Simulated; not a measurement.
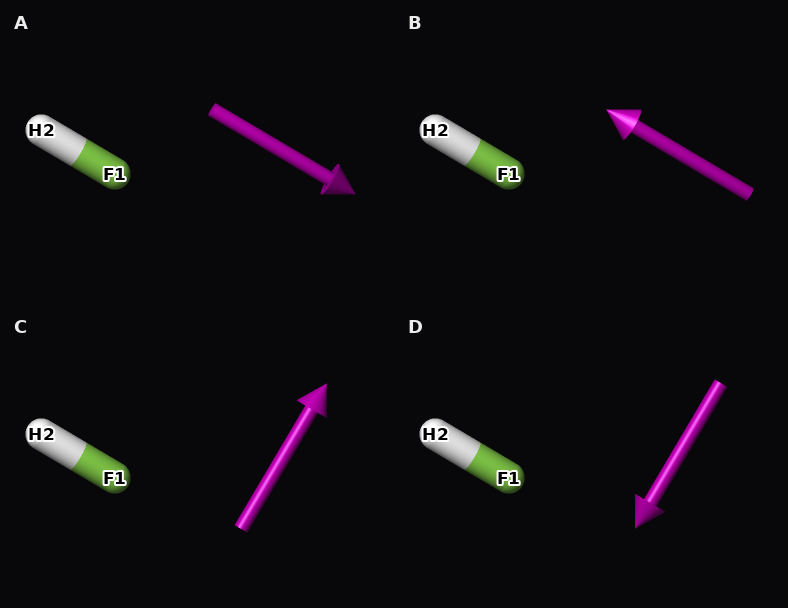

The same molecule four times, each with an arrow. Computed geometry: PBE0-D4/def2-TZVP optimisation. Level of theory: RKS PBE0-D4/def2-TZVP.

Which arrow points along the dipole moment, from the negative to the positive end?

Answer. B. The dipole moment is 1.93 D; it points from the side of F1 to the side of H2 (the outermost atoms at the two ends).

The PBE0-D4/def2-TZVP vibrational analysis behind this (2 atoms in its input) took 0.6 s (wall time) on 8 threads of Arm Neoverse V2. The host was shared, so the time is rough. The program was a development build.
